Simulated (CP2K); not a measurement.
# CH4GeS (SMILES [CH3][Ge][SH]): IPEA1-xTB

Aim: the energy difference between two shapes of CH4GeS at IPEA1-xTB, from 2 runs. 

The results are computed with CP2K 2026.2.

3 further runs of the same task are left out: 2 that didn't finish, 1 set aside as unsound or not needed.

## Step 1: The system as given

The species is CH4GeS (7 atoms), meant as a singlet with charge 0. SMILES: `[CH3][Ge][SH]`. Geometry: a GFN2-xTB relaxation, a rough one for these elements and not checked as a minimum. This is one conformer, not always the lowest.

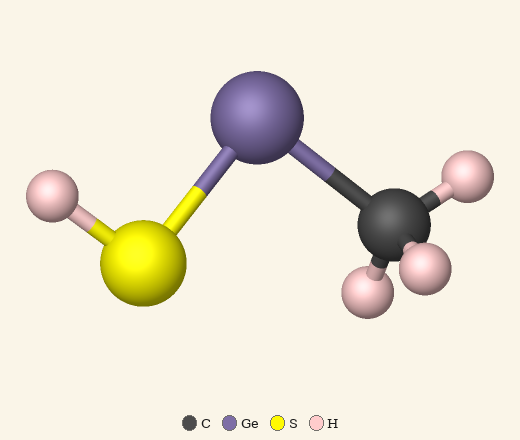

Viewed from a chosen angle; carbon dark grey, germanium purple, sulfur yellow, hydrogen pink.

## Step 2: Energy and gradient at IPEA1-xTB

qs.inp

```
&global
    project_name qs
    run_type ENERGY_FORCE
    print_level MEDIUM
&end global

&force_eval
    method QS
    &dft
        ! Quickstep
        &qs
            method XTB
            eps_default 1.0E-10
            &xtb
                gfn_type TBLITE
                &tblite
                    method IPEA1
                &end tblite
                check_atomic_charges F
            &end xtb
        &end qs
        ! isolated system
        &poisson
            periodic NONE
            poisson_solver ANALYTIC
        &end poisson
        &scf
            scf_guess ATOMIC
            eps_scf 1.0E-07
            max_scf 150
            added_mos 4
            &diagonalization
                algorithm STANDARD
            &end diagonalization
            &mixing
                method DIRECT_P_MIXING
                alpha 0.4
            &end mixing
            &smear ON
                method FERMI_DIRAC
                electronic_temperature [K] 300
            &end smear
        &end scf
        &print
            &moments
                periodic F
                reference COM
                max_moment 1
            &end moments
            &mo ON
                energies T
                occupation_numbers T
                ndigits 6
                &each
                    qs_scf 0
                &end each
                add_last NUMERIC
            &end mo
            &hirshfeld OFF
            &end hirshfeld
        &end print
    &end dft
    ! structure
    &subsys
        ! box in angstrom
        &cell
            abc 16 15.1 14.2
            periodic NONE
        &end cell
        &coord
            C     -0.875510     0.680680    -0.269230
            Ge     0.250340    -0.072560     1.241770
            S      1.557410    -1.286260    -0.117360
            H     -1.347830    -0.123260    -0.833660
            H     -0.253720     1.246550    -0.962490
            H     -1.658460     1.343020     0.099640
            H      2.327770    -1.788160     0.841340
        &end coord
        &topology
            &center_coordinates
            &end center_coordinates
        &end topology
    &end subsys
    ! extra output
    &print
        &forces ON
        &end forces
    &end print
&end force_eval
```

Launch:

```console
$ OMP_NUM_THREADS=1 cp2k.psmp qs.inp > qs.out
```

The program printed:

```text
CP2K| version string:                                       CP2K version 2026.2
 CP2K| Input file name                                                    qs.inp

 GLOBAL| Basis set file name                                           BASIS_SET
 GLOBAL| Potential file name                                           POTENTIAL
 GLOBAL| Coordinate file name                                      __STD_INPUT__
 GLOBAL| Method name                                                        CP2K
 GLOBAL| Project name                                                         qs
 GLOBAL| Run type                                                   ENERGY_FORCE
 GLOBAL| FFT library                                                       FFTW3
 GLOBAL| Diagonalization library                                       ScaLAPACK
 GLOBAL| Global print level                                               MEDIUM
 GLOBAL| Total number of message passing processes                             1
 GLOBAL| Number of threads for this process                                    1
 GLOBAL| CPU model name                                 Intel(R) Xeon(R) 6975P-C

 CELL| Volume [angstrom^3]:                                          3430.720000
 CELL| Vector a [angstrom]:      16.000     0.000     0.000   |a| =    16.000000
 CELL| Vector b [angstrom]:       0.000    15.100     0.000   |b| =    15.100000
 CELL| Vector c [angstrom]:       0.000     0.000    14.200   |c| =    14.200000
 CELL| Angle (b,c), alpha [degree]:                                    90.000000
 CELL| Angle (a,c), beta  [degree]:                                    90.000000
 CELL| Angle (a,b), gamma [degree]:                                    90.000000
 CELL| Numerically orthorhombic:                                             YES
 CELL| Periodicity                                                          NONE

 GENERATE|  Preliminary Number of Bonds generated:                             0
 GENERATE|  Achieved consistency in connectivity generation.

                  #####   #####        #     #   #     #       #
                 #     # #     #      #    ##### #     #   # #####  ####
                 #     # #           #       #   ###   #       #   #    #
                 #     #  #####     #        #   #  #  #   #   #   ######
                 #   # #       #   #         #   #   # #   #   #   #
                 #    #  #     #  #          #   #  #  # # #   #    #   #
                  #### #  #####  #           #   ###   ##  #   #     ###

                                   IPEA1-xTB
                                 Version 0.0

 xTB| Parameter file                                             xTB1_parameters
 xTB| Basis expansion STO-NG                                                   6
 xTB| Basis expansion STO-NG for Hydrogen                                      4
 xTB| Repulsive pair potential accuracy                               0.1000E-09
 xTB| Repulsive enhancement factor                                      0.000000
 xTB| Halogen interaction potential                                            T
 xTB| Halogen interaction potential cutoff radius                         20.000
 xTB| Nonbonded interactions                                                   F
 xTB| vdW potential type:                                              DFTD3(BJ)
 xTB| D3 Dispersion: Parameter                                         dftd3.dat
 xTB| Huckel constants ks kp kd                        1.850     2.250     2.000
 xTB| Huckel constants ksp k2sh                                  2.080     2.850
 xTB| Mataga-Nishimoto exponent                                            2.000
 xTB| Repulsion potential exponent                                         1.500
 xTB| Coordination number scaling kcn(s) kcn(p) kc     0.006    -0.003    -0.005
 xTB| Electronegativity scaling                                           -0.007
 xTB| Halogen potential scaling kxr kx2                          1.300     0.440
 xTB| SCC mixer:                                                       AUTO
 xTB| tblite accuracy:                                                 1.000E+00
 xTB| tblite SCC mixer damping:                                            0.400
 xTB| tblite SCC mixer iterations:                                           250
 xTB| tblite SCC mixer memory:                                               250
 xTB| tblite SCC mixer solver:                                         GVD
 xTB| tblite SCC mixer omega0:                                         1.000E-02
 xTB| tblite SCC mixer min weight:                                     1.000E+00
 xTB| tblite SCC mixer max weight:                                     1.000E+05
 xTB| tblite SCC mixer weight factor:                                  1.000E-02

 ATOMIC KIND INFORMATION

  1. Atomic kind: C                                     Number of atoms:       1

     Orbital Basis Set                                                 C _STO-9G

       Number of orbital shell sets:                                           3
       Number of orbital shells:                                               3
       Number of primitive Cartesian functions:                               21
       Number of Cartesian basis functions:                                    5
       Number of spherical basis functions:                                    5
       Norm type:                                                              3

     AE Potential information for                                         Carbon
       Gaussian exponent of the core charge distribution:               3.373250
       Electronic configuration (s p d ...):                       2   2   0   0

[... 107 lines left out ...]
 Extrapolation method: initial_guess

 Number of electrons:                                                         18
 Number of occupied orbitals:                                                  9
 Number of molecular orbitals:                                                31

 Number of orbital functions:                                                 31
 Number of independent orbital functions:                                     31

 SCF WAVEFUNCTION OPTIMIZATION

  Step     Update method      Time    Convergence         Total energy    Change
  ------------------------------------------------------------------------------
     1 TBLite/Diag 0.40E+00    0.0     0.66195680       -10.1286190406 -1.01E+01
     2 TBLite/Diag 0.40E+00    0.0     0.73436622       -10.2714932247 -1.43E-01
     3 TBLite/Diag 0.40E+00    0.0     0.37083883       -10.6101430310 -3.39E-01
     4 TBLite/Diag 0.40E+00    0.0     0.03179987       -10.6152588722 -5.12E-03
     5 TBLite/Diag 0.40E+00    0.0     0.00275927       -10.6152564651  2.41E-06
     6 TBLite/Diag 0.40E+00    0.0     0.03576034       -10.6150629914  1.93E-04
     7 TBLite/Diag 0.40E+00    0.0     0.01986672       -10.6158509127 -7.88E-04
     8 TBLite/Diag 0.40E+00    0.0     0.00077238       -10.6158518048 -8.92E-07
     9 TBLite/Diag 0.40E+00    0.0     0.00021673       -10.6158519340 -1.29E-07
    10 TBLite/Diag 0.40E+00    0.0     0.00003283       -10.6158519373 -3.29E-09
    11 TBLite/Diag 0.40E+00    0.0     0.00002267       -10.6158519380 -6.67E-10
    12 TBLite/Diag 0.40E+00    0.0     0.00000339       -10.6158519380 -7.15E-11
    13 TBLite/Diag 0.40E+00    0.0     0.00000134       -10.6158519380 -6.24E-12
    14 TBLite/Diag 0.40E+00    0.0     0.00000013       -10.6158519380 -3.91E-14
    15 TBLite/Diag 0.40E+00    0.0     0.00000001       -10.6158519380  3.55E-15

  *** SCF run converged in    15 steps ***

  Core Hamiltonian energy:                                    -10.72696994850615
  Repulsive potential energy:                                   0.10469716200831
  Electrostatic energy:                                         0.00860244075326
  Self-consistent dispersion energy:                            0.00000000000000
  Non-self consistent dispersion energy:                       -0.00218159229120
  Correction for halogen bonding:                               0.00000000000000
  Electronic entropic energy:                                  -0.00000000000000
  Fermi energy:                                                -0.33488236273135

  Total energy:                                               -10.61585193803578
  Total energy (extrapolated to T->0):                        -10.61585193803578

 MULLIKEN POPULATION ANALYSIS

  # Atom   Element   Kind        Atomic population                    Net charge
       1     C          1                 4.095987                     -0.095987
       2     Ge         2                 4.068579                     -0.068579
       3     S          3                 6.116184                     -0.116184
       4     H          4                 0.942353                      0.057647
       5     H          4                 0.942404                      0.057596
       6     H          4                 0.965280                      0.034720
       7     H          4                 0.869214                      0.130786
 # Total charge                          18.000000                     -0.000000

 TB_DIPOLE| Dipole type                                             non-periodic
 TB_DIPOLE| Ref. Point [Bohr]      15.37226902      14.09870797      14.44186812
 TB_DIPOLE| Moment [a.u.]           0.07648041      -0.06323954      -0.06742637
 TB_DIPOLE| Moment [Debye]          0.19439378      -0.16073886      -0.17138071
 TB_DIPOLE| Derivative [a.u.]       0.00000000       0.00000000       0.00000000

 MO| EIGENVALUES AND OCCUPATION NUMBERS
 MO|
 MO|  Index      Eigenvalue [a.u.]        Eigenvalue [eV]             Occupation
 MO|      1              -0.911493             -24.802992               2.000000
 MO|      2              -0.745212             -20.278262               2.000000
 MO|      3              -0.558929             -15.209238               2.000000
[... 27 lines of this table left out ...]
 MO|     31               6.119915             166.531354               0.000000
 MO| Sum:                                                              18.000000
 MO| E(Fermi):           -0.334882 a.u.         -9.112613 eV
 MO| Band gap:            0.105855 a.u.          2.880459 eV

 ENERGY| Total FORCE_EVAL ( QS ) energy [hartree]            -10.615851938035778

 FORCES| Atomic forces [hartree/bohr]
 FORCES|   Atom     x               y               z               |f|
 FORCES|      1  1.02201216E-02 -6.21148682E-03  2.37158824E-02   2.65608082E-02
 FORCES|      2  1.07529516E-02 -1.15576878E-02 -2.75804924E-02   3.17787614E-02
 FORCES|      3 -1.03795213E-02  1.15105329E-02  2.52619216E-02   2.96376705E-02
[... 4 lines of this table left out ...]
 FORCES| Sum     6.24500451E-17 -5.24753851E-17 -8.58688121E-17
 FORCES| Total atomic force                                       1.18436173E-16

 MEMORY| Estimated peak process memory [MiB]                                 193

 -------------------------------------------------------------------------------
 ----                             MULTIGRID INFO                            ----
 -------------------------------------------------------------------------------
 total grid count     :          4160              cutoff [a.u.]            1.00

 -------------------------------------------------------------------------------
 -                                                                             -
 -                                T I M I N G                                  -
 -                                                                             -
 -------------------------------------------------------------------------------
 SUBROUTINE                       CALLS  ASD         SELF TIME        TOTAL TIME
                                MAXIMUM       AVERAGE  MAXIMUM  AVERAGE  MAXIMUM
 CP2K                                 1  1.0    0.003    0.003    0.038    0.038
 qs_forces                            1  2.0    0.000    0.000    0.030    0.030
 qs_energies                          1  3.0    0.000    0.000    0.027    0.027
 scf_env_do_scf                       1  4.0    0.000    0.000    0.024    0.024
 scf_env_do_scf_inner_loop           15  5.0    0.001    0.001    0.024    0.024
 qs_scf_new_mos                      15  6.0    0.000    0.000    0.020    0.020
 cp_dbcsr_plus_fm_fm_t               17  7.9    0.000    0.000    0.010    0.010
 calculate_dm_sparse                 16  7.0    0.000    0.000    0.010    0.010
 dbcsr_multiply_generic              17  8.9    0.000    0.000    0.008    0.008
 copy_dbcsr_to_fm                    31  7.4    0.000    0.000    0.005    0.005
 dbcsr_complete_redistribute         65  9.2    0.002    0.002    0.005    0.005
 qs_init_subsys                       1  2.0    0.002    0.002    0.005    0.005
 eigensolver                         16  7.0    0.000    0.000    0.005    0.005
 make_m2s                            34  9.9    0.000    0.000    0.004    0.004
 qs_diis_b_step                      14  7.0    0.000    0.000    0.004    0.004
 -------------------------------------------------------------------------------

 -------------------------------------------------------------------------------
```

Run time: 0.91 s. Hardware: 1 thread of Intel Xeon 6975P-C (Granite Rapids), shared host; peak memory 0.19 GiB.

(Part 1 of 2 ends here.)
